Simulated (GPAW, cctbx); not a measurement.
# Structure factors of Be₂C by PBE, LDA and r²SCAN

Be₂C (space group Fm3̄m, No. 225), with a = 4.348 Å. The same cell was run with PBE, LDA and r²SCAN in GPAW, and the bars show how far three structure factors of the conventional cell lie from those by PBE. The cell and the atoms were relaxed with PBE first. Core electrons are frozen as in free atoms, for r²SCAN as in those by PBE.

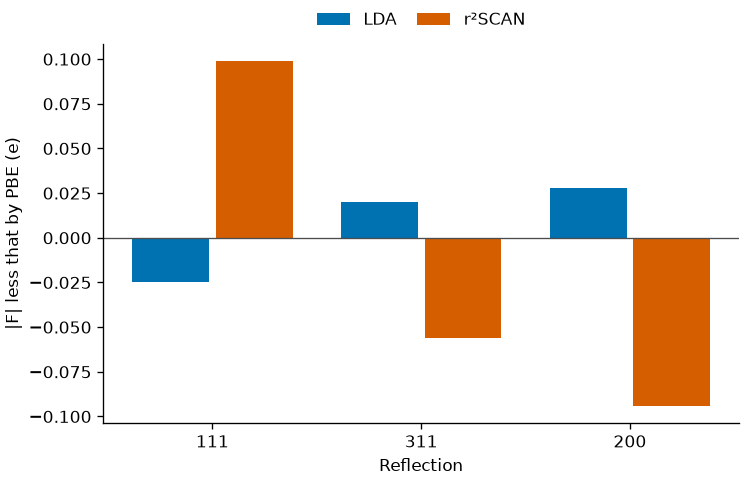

| functional | F(111) (e) | F(311) (e) | F(200) (e) |
| --- | --- | --- | --- |
| PBE | 15.796 | 7.815 | 2.343 |
| LDA | 15.771 | 7.835 | 2.371 |
| r²SCAN | 15.895 | 7.759 | 2.249 |

The largest difference is 0.099 e, by r²SCAN on 111. For comparison, bonding itself changes |F| of 111 by 1.507 e with PBE, so the choice of functional is a small correction to it. Whether Be₂C takes this structure at room conditions isn't tested here.

Values given without a source come from calculations.

Wall times of the underlying runs (Be2C), all on 1 thread of Intel Xeon at 2.80GHz (Skylake/Cascade Lake), shared host:

| program | run | level | atoms | k-mesh | cutoff | runs | wall time |
| --- | --- | --- | --- | --- | --- | --- | --- |
| GPAW | SCF and density | PBE | 3 | 9×9×9 | 550 eV | 1 | 12 s |
| cctbx | structure factors | – | – | – | – | 3 | 0.35 to 0.39 s each |
| GPAW | SCF and density | LDA | 3 | 9×9×9 | 550 eV | 1 | 13 s |
| GPAW | SCF and density | r2SCAN | 3 | 9×9×9 | 550 eV | 1 | 25 s |

Each time is that of one step. Some steps read the files of earlier runs, which need not all be listed here.
